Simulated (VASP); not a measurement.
# A VASP study of Germanium (r2SCAN): structure first, properties next, part 3 of 5

How well does r2SCAN reproduce what experiment finds for Germanium? The cell is relaxed first, and properties follow on it. Left out of this account: 1 further run (core levels: core levels are not valid at this level). The start is a cell from a database of measured crystal structures.

VASP 6.6.1, plane waves and PAW; the level of theory is named at each step.

So far, gap on the k-mesh (eV): step 2 (full relaxation (r2SCAN)) 0.378; step 5 (total and projected DOS (r2SCAN)) 0.377. The relaxed cell has a = 5.663 Å (conventional setting).

### Step 6. Vibrations at Γ (r2SCAN)

Level of this step: r2SCAN; plane waves and PAW (Ge_d) (VASP).

Zone-centre modes test whether the atoms sit at a minimum within this cell. IBRION = 6 takes the force constants from differences of forces between displaced cells, so the forces must be tight.

INCAR reads:

```
SYSTEM = Ge
PREC = Accurate
ENCUT = 410
EDIFF = 1E-08
NELM = 100
ISMEAR = 0
SIGMA = 0.05
LREAL = .FALSE.
ALGO = Normal
METAGGA = R2SCAN
LASPH = .TRUE.
NBANDS = 20
LORBIT = 11
LWAVE = .FALSE.
LCHARG = .FALSE.
KPAR = 2
IBRION = 6
NFREE = 2
POTIM = 0.015
ISIF = 2
NSW = 1
```

POSCAR reads:

```
Ge
1.0
    0.0000000000      2.8315135721      2.8315135721
    2.8315135721      0.0000000000      2.8315135721
    2.8315135721      2.8315135721      0.0000000000
Ge
2
Direct
    0.0000000000      0.0000000000      0.0000000000
    0.2500000000      0.2500000000      0.2500000000
```

KPOINTS reads:

```
Automatic mesh
0
Gamma
6 6 6
0 0 0
```

Potentials, in the order of the species: Ge_d (PBE family, release 64).

Command:

```console
$ mpirun -np 2 vasp_std
```

Output:

```text
[... set-up lines as in an earlier step ...]
 entering main loop
       N       E                     dE             d eps       ncg     rms          rms(c)
DAV:   1     0.149026271296E+03    0.14903E+03   -0.13637E+04   692   0.343E+03
DAV:   2    -0.664165895944E+01   -0.15567E+03   -0.15228E+03   644   0.546E+02
[... 1 cycle as in an earlier step ...]
DAV:   4    -0.303847658763E+02   -0.67292E+00   -0.67266E+00   684   0.281E+01
[... 1 cycle as in an earlier step ...]
DAV:   6    -0.277179868074E+02    0.26785E+01   -0.30994E-01   672   0.956E+00    0.196E+00
[... 2 cycles as in an earlier step ...]
DAV:   9    -0.276992126148E+02   -0.13597E-03   -0.80083E-03   836   0.183E+00    0.678E-02
DAV:  10    -0.276989681438E+02    0.24447E-03   -0.53931E-04   800   0.421E-01    0.324E-02
DAV:  11    -0.276988849176E+02    0.83226E-04   -0.40729E-04   884   0.389E-01    0.760E-03
DAV:  12    -0.276988875356E+02   -0.26180E-05   -0.21857E-05   784   0.731E-02    0.353E-03
DAV:  13    -0.276988917650E+02   -0.42294E-05   -0.10525E-06   736   0.112E-02    0.164E-03
DAV:  14    -0.276988918104E+02   -0.45366E-07   -0.36480E-07   872   0.116E-02    0.797E-04
DAV:  15    -0.276988913161E+02    0.49433E-06   -0.20995E-08   596   0.143E-03    0.896E-05
DAV:  16    -0.276988911999E+02    0.11613E-06   -0.15395E-09   376   0.531E-04    0.820E-05
DAV:  17    -0.276988912486E+02   -0.48662E-07   -0.26013E-10   372   0.189E-04    0.139E-05
DAV:  18    -0.276988912566E+02   -0.80436E-08   -0.66842E-11   376   0.962E-05
   1 F= -.27698891E+02 E0= -.27698891E+02  d E =-.279270E-09
 Found     1 degrees of freedom:
 Finite differences POTIM= 0.01500 DOF=   1
 bond charge predicted
       N       E                     dE             d eps       ncg     rms          rms(c)
DAV:   1    -0.276958143701E+02    0.30769E-02   -0.10009E+00  2080   0.831E+00    0.578E-02
DAV:   2    -0.276975393560E+02   -0.17250E-02   -0.12344E-02  1964   0.121E+00    0.320E-02
DAV:   3    -0.276975749900E+02   -0.35634E-04   -0.28387E-04  2220   0.181E-01    0.130E-02
DAV:   4    -0.276975785073E+02   -0.35173E-05   -0.16090E-05  2276   0.491E-02    0.264E-03
DAV:   5    -0.276975787252E+02   -0.21792E-06   -0.15248E-06  2228   0.159E-02    0.116E-03
DAV:   6    -0.276975787841E+02   -0.58846E-07   -0.10527E-07  2020   0.284E-03    0.317E-04
DAV:   7    -0.276975787847E+02   -0.62300E-09   -0.13009E-08  1376   0.161E-03
   2 F= -.27697579E+02 E0= -.27697579E+02  d E =-.257778E-07
 Finite differences progress:
  Degree of freedom:   1/  1
  Displacement:        1/  2
  Total:               1/  2
 bond charge predicted
       N       E                     dE             d eps       ncg     rms          rms(c)
DAV:   1    -0.276919740728E+02    0.56047E-02   -0.27690E+00  2076   0.137E+01    0.110E-01
DAV:   2    -0.276974550124E+02   -0.54809E-02   -0.35020E-02  1940   0.195E+00    0.641E-02
DAV:   3    -0.276975691567E+02   -0.11414E-03   -0.87785E-04  2452   0.325E-01    0.193E-02
DAV:   4    -0.276975788919E+02   -0.97352E-05   -0.49888E-05  2320   0.781E-02    0.519E-03
DAV:   5    -0.276975792389E+02   -0.34704E-06   -0.37502E-06  2328   0.233E-02    0.184E-03
DAV:   6    -0.276975793179E+02   -0.78966E-07   -0.36469E-07  2000   0.550E-03    0.692E-04
DAV:   7    -0.276975793305E+02   -0.12558E-07   -0.50564E-08  1836   0.252E-03    0.178E-04
DAV:   8    -0.276975793428E+02   -0.12379E-07   -0.11988E-08  1228   0.193E-03    0.970E-05
DAV:   9    -0.276975793401E+02    0.27730E-08   -0.20717E-09  1220   0.537E-04
   3 F= -.27697579E+02 E0= -.27697579E+02  d E =-.256847E-07
 Finite differences progress:
  Degree of freedom:   1/  1
  Displacement:        2/  2
  Total:               2/  2
```

It took 61 s on 2 MPI ranks of Intel Xeon 6975P-C (Granite Rapids), shared host; peak memory 0.36 GiB; 2 min of CPU time.

OUTCAR, selected parts (step 6):

```text
   NELECT =      28.0000    total number of electrons

 E-fermi :   5.0060

 k-point     1 :       0.0000    0.0000    0.0000
  band No.  band energies     occupation
    ...
     10     -20.4308      2.00000
     11      -8.5018      2.00000
     12       4.7060      2.00000
     13       4.7807      2.00000
     14       4.8541      1.99998
     15       5.1581      0.00002
     16       7.4340      0.00000
     17       7.4904      0.00000
     18       7.5483      0.00000
     19      11.8291      0.00000
    ...

  Total        0.0095689      0.0109941      0.0109941      0.0000000     -0.1243872      0.0000000
  in kB        0.3376655      0.3879568      0.3879568      0.0000000     -4.3893509      0.0000000
  external PRESSURE =       0.3711930 kB  Pullay stress =       0.0000000 kB

 POSITION                                       TOTAL-FORCE (eV/Angst)
 -----------------------------------------------------------------------------------
     -0.01500      0.00000      0.00000         0.178803      0.000000      0.000000
      1.41576      1.41576      1.41576        -0.178803      0.000000      0.000000
 -----------------------------------------------------------------------------------
    total drift:                                0.000375      0.000003      0.000004

  FREE ENERGIE OF THE ION-ELECTRON SYSTEM (eV)
  ---------------------------------------------------
  free  energy   TOTEN  =       -27.6975793401 eV

  energy  without entropy=      -27.6975793144  energy(sigma->0) =      -27.69757933

 Eigenvectors and eigenvalues of the dynamical matrix
 ----------------------------------------------------

   1 f  =    8.959646 THz    56.295116 2PiTHz  298.861623 cm-1    37.054102 meV
             X         Y         Z           dx          dy          dz
      0.000000  0.000000  0.000000     0.000000   -0.707107    0.000000
      1.415757  1.415757  1.415757     0.000000    0.707107    0.000000

   2 f  =    8.959646 THz    56.295116 2PiTHz  298.861623 cm-1    37.054102 meV
             X         Y         Z           dx          dy          dz
      0.000000  0.000000  0.000000    -0.707107    0.000000    0.000000
      1.415757  1.415757  1.415757     0.707107    0.000000    0.000000

   3 f  =    8.959646 THz    56.295116 2PiTHz  298.861623 cm-1    37.054102 meV
             X         Y         Z           dx          dy          dz
      0.000000  0.000000  0.000000     0.000000    0.000000   -0.707107
      1.415757  1.415757  1.415757     0.000000    0.000000    0.707107

   4 f  =    0.000000 THz     0.000000 2PiTHz    0.000000 cm-1     0.000000 meV
             X         Y         Z           dx          dy          dz
      0.000000  0.000000  0.000000     0.707107    0.000000    0.000000
      1.415757  1.415757  1.415757     0.707107    0.000000    0.000000

   5 f  =    0.000000 THz     0.000000 2PiTHz    0.000000 cm-1     0.000000 meV
             X         Y         Z           dx          dy          dz
      0.000000  0.000000  0.000000     0.000000    0.707107    0.000000
      1.415757  1.415757  1.415757     0.000000    0.707107    0.000000

   6 f  =    0.000000 THz     0.000000 2PiTHz    0.000000 cm-1     0.000000 meV
             X         Y         Z           dx          dy          dz
      0.000000  0.000000  0.000000     0.000000    0.000000    0.707107
      1.415757  1.415757  1.415757     0.000000    0.000000    0.707107

 ELASTIC MODULI CONTR FROM IONIC RELAXATION (kBar)
 Direction    XX          YY          ZZ          XY          YZ          ZX
 --------------------------------------------------------------------------------
 XX          -0.0000     -0.0000     -0.0000      0.0000      0.0000     -0.0000
 YY          -0.0000     -0.0000     -0.0000      0.0000      0.0000     -0.0000
 ZZ          -0.0000     -0.0000     -0.0000      0.0000      0.0000     -0.0000
 XY           0.0000      0.0000      0.0000   -203.0221      0.0000      0.0000
 YZ           0.0000      0.0000      0.0000      0.0000   -203.0221      0.0000
 ZX          -0.0000     -0.0000     -0.0000      0.0000      0.0000   -203.0221
 --------------------------------------------------------------------------------

[... 9 parts as in an earlier step ...]

[... 8 further parts left out ...]
```

CONTCAR:

```
Ge
   1.00000000000000
     0.0000000000000000    2.8315135721000000    2.8315135721000000
     2.8315135721000000    0.0000000000000000    2.8315135721000000
     2.8315135721000000    2.8315135721000000    0.0000000000000000
  Ge
     2
Direct
     0.0026487600391184   -0.0026487600391184   -0.0026487600391184
     0.2500000000000000    0.2500000000000000    0.2500000000000000
```

The last energy, forces, stress and levels in OUTCAR belong to the last displaced cell, not to the cell of POSCAR.

This step gave:

```yaml
bands: 20
irreducible_k_points: 16
pressure_of_the_cell: 0.02953 GPa
largest_force_of_the_cell: 0 eV/Å
```

Transverse limit, no LO-TO splitting. Modes at Γ:

| mode | frequency (cm⁻¹) | symmetry |
| --- | --- | --- |
| 1 | 0.0 | acoustic |
| 2 | 0.0 | acoustic |
| 3 | 0.0 | acoustic |
| 4 | 298.9 | T2g |
| 5 | 298.9 | T2g |
| 6 | 298.9 | T2g |

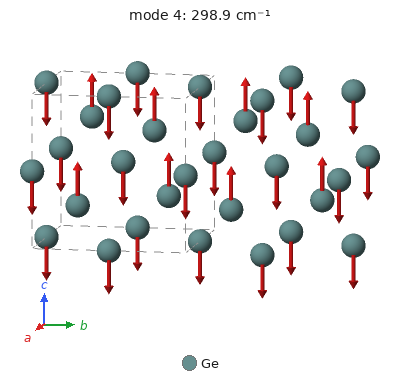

Displacement patterns of mode 4 at Γ; arrows are exaggerated. 1×2×1 conventional cells are drawn. Some periodic images of atoms are drawn too.

The three acoustic modes come out at zero, and all others are real. By the characters of their eigenvectors the optical modes sort into (cm⁻¹) Raman active: T2g 299. With a centre of inversion no mode is active in both.

### Step 7. Independent-particle dielectric function (r2SCAN)

LOPTICS sums transitions from filled to empty bands. The mesh is finer than in the run before. NBANDS is raised for it.

INCAR reads:

```
SYSTEM = Ge
PREC = Accurate
ENCUT = 410
EDIFF = 1E-06
NELM = 100
ISMEAR = 0
SIGMA = 0.05
LREAL = .FALSE.
ALGO = Normal
METAGGA = R2SCAN
LASPH = .TRUE.
NBANDS = 30
LORBIT = 11
LWAVE = .FALSE.
LCHARG = .FALSE.
KPAR = 2
LOPTICS = .TRUE.
NEDOS = 1500
CSHIFT = 0.1
```

POSCAR is that of step 6.

KPOINTS reads:

```
Automatic mesh
0
Gamma
9 9 9
0 0 0
```

Command:

```console
$ mpirun -np 2 vasp_std
```

Output:

```text
[... set-up lines as in an earlier step ...]
 entering main loop
       N       E                     dE             d eps       ncg     rms          rms(c)
DAV:   1     0.194165161534E+03    0.19417E+03   -0.10940E+04  2888   0.230E+03
DAV:   2     0.209269427115E+01   -0.19207E+03   -0.18110E+03  2120   0.576E+02
DAV:   3    -0.293754456580E+02   -0.31468E+02   -0.31207E+02  2350   0.110E+02
DAV:   4    -0.304196560386E+02   -0.10442E+01   -0.10436E+01  2450   0.229E+01
DAV:   5    -0.304329707121E+02   -0.13315E-01   -0.13314E-01  2318   0.285E+00    0.335E+00
DAV:   6    -0.277525343241E+02    0.26804E+01   -0.27106E-01  2316   0.639E+00    0.195E+00
DAV:   7    -0.277348968639E+02    0.17637E-01   -0.70669E-02  2802   0.291E+00    0.257E-01
DAV:   8    -0.277343143304E+02    0.58253E-03   -0.56561E-03  2904   0.870E-01    0.107E-01
DAV:   9    -0.277343902630E+02   -0.75933E-04   -0.53670E-03  2884   0.121E+00    0.663E-02
DAV:  10    -0.277341512360E+02    0.23903E-03   -0.37813E-04  2888   0.276E-01    0.314E-02
DAV:  11    -0.277340725849E+02    0.78651E-04   -0.20352E-04  3154   0.216E-01    0.384E-03
DAV:  12    -0.277340750884E+02   -0.25035E-05   -0.14559E-05  2304   0.283E-02    0.333E-03
DAV:  13    -0.277340767062E+02   -0.16178E-05   -0.42677E-07  1912   0.921E-03    0.116E-03
DAV:  14    -0.277340782066E+02   -0.15004E-05   -0.29981E-07  1374   0.778E-03    0.813E-04
DAV:  15    -0.277340781161E+02    0.90565E-07   -0.57198E-08  1272   0.202E-03
   1 F= -.27734078E+02 E0= -.27734078E+02  d E =-.936088E-10
 optical routines
 imaginary and real dielectric function
 direction            1
 direction            2
 direction            3
```

The job ended after 39 s (2 MPI ranks; peak memory 0.38 GiB; 77 s of CPU time).

Parts of OUTCAR (step 7):

```text
   k-points           NKPTS =     35   k-points in BZ     NKDIM =     35   number of bands    NBANDS=     30

   NELECT =      28.0000    total number of electrons

 E-fermi :   4.9644

 k-point     1 :       0.0000    0.0000    0.0000
  band No.  band energies     occupation
    ...
     10     -20.4380      2.00000
     11      -8.5090      2.00000
     12       4.7732      2.00000
     13       4.7733      2.00000
     14       4.7733      2.00000
     15       5.1498      0.00000
     16       7.4859      0.00000
     17       7.4860      0.00000
     18       7.4860      0.00000
     19      11.8282      0.00000
    ...

  Total        0.0350554      0.0350554      0.0350554      0.0000000      0.0000000      0.0000000
  in kB        1.2370298      1.2370298      1.2370298      0.0000000      0.0000000      0.0000000
  external PRESSURE =       1.2370298 kB  Pullay stress =       0.0000000 kB

 POSITION                                       TOTAL-FORCE (eV/Angst)
 -----------------------------------------------------------------------------------
      0.00000      0.00000      0.00000        -0.000000     -0.000000     -0.000000
      1.41576      1.41576      1.41576         0.000000      0.000000      0.000000
 -----------------------------------------------------------------------------------
    total drift:                                0.000000      0.000000      0.000000

  FREE ENERGIE OF THE ION-ELECTRON SYSTEM (eV)
  ---------------------------------------------------
  free  energy   TOTEN  =       -27.7340781161 eV

  energy  without entropy=      -27.7340781160  energy(sigma->0) =      -27.73407812

 plasma frequency squared (from intraband transitions) (eV^2)
  --------------------------------------------------------------------------------------
       0.000       0.000       0.000
       0.000       0.000       0.000
       0.000       0.000       0.000

[... 10 parts as in an earlier step ...]

[... 6 further parts left out ...]
```

With so small a gap the low-energy part of the spectrum hangs on the few k-points near the gap and is not converged. These are independent-particle spectra without excitons or local fields, and fine structure depends on the mesh and on CSHIFT.

This step gave:

```yaml
scf_cycles: 15
bands: 30
irreducible_k_points: 35
fermi_energy: 4.964 eV
pressure: 0.1237 GPa
```

The imaginary dielectric function, xx has structure finer than the step of the table below, so its rows give means over 2 eV, whole bins alone (the curve runs from 0 to 25.0 eV). Peaks (eV: height): 0.3: 51.8, 1.8: 36.3, 3.5: 24.7, 4.1: 34.1, 5.4: 20.7.

Imaginary dielectric function, xx against photon energy; means over each step:

| photon energy (eV) | imaginary dielectric function, xx |
| --- | --- |
| 2 | 14.4 |
| 4 | 18.5 |
| 6 | 8.51 |
| 8 | 2.36 |
| 10 | 1.27 |
| 12 | 0.712 |
| 14 | 0.370 |
| 16 | 0.250 |
| 18 | 0.129 |
| 20 | 0.0835 |
| 22 | 0.0664 |

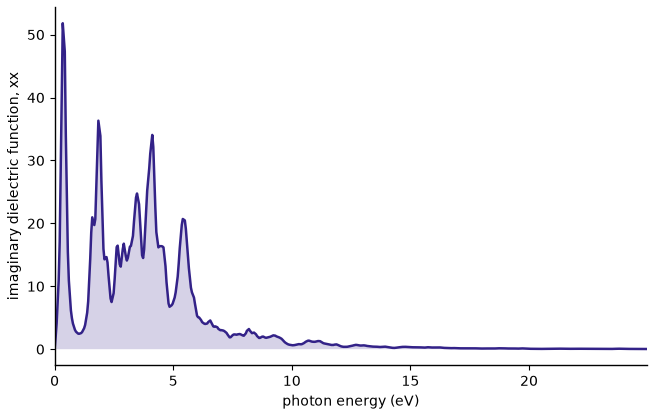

Imaginary dielectric function, xx, plotted against photon energy.

Real dielectric function, xx against photon energy:

| photon energy (eV) | real dielectric function, xx |
| --- | --- |
| 0.0 | 50.8 |
| 2.5 | 14.9 |
| 5.0 | -1.20 |
| 7.5 | -3.41 |
| 10.0 | -2.06 |
| 12.5 | -0.754 |
| 15.0 | -0.338 |
| 17.5 | 0.0424 |
| 20.0 | 0.257 |
| 22.5 | 0.461 |

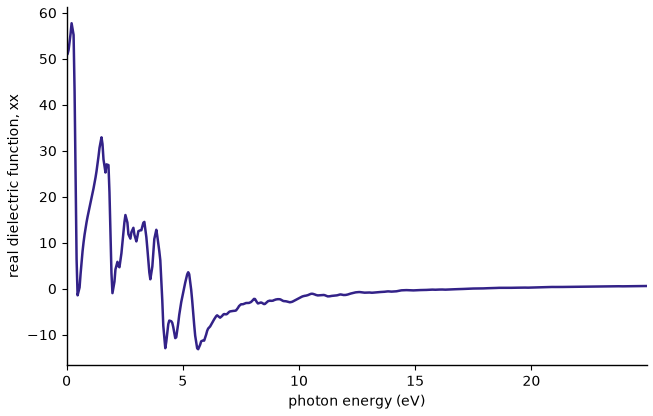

Real dielectric function, xx, plotted against photon energy.

The mean of ε2 over directions passes 5 % of its top at 0.09 eV, against a least direct gap of 0.38 eV on this mesh; what lies under the gap is the tail of the broadening by CSHIFT.

[end of part 3 of 5]

[Lines on the potential files, build, host, timing and source positions are cut from VASP's logs without a mark.]

[Logs are printed without paths, hosts, clocks, repeated set-up lines and the standing remarks that a program may print on its own settings, such as how far it seeks lower states.]

[Hosts, paths, dates, database ids (printed as entryN), source tags and the programs' standing remarks are cut or masked in the printed files.]

[A measured line is paired with the nearest computed mode of its activity, which favours agreement.]

[In band tables of VASP the shares of atoms and orbitals are scaled to a sum of 1 inside the atoms' spheres.]
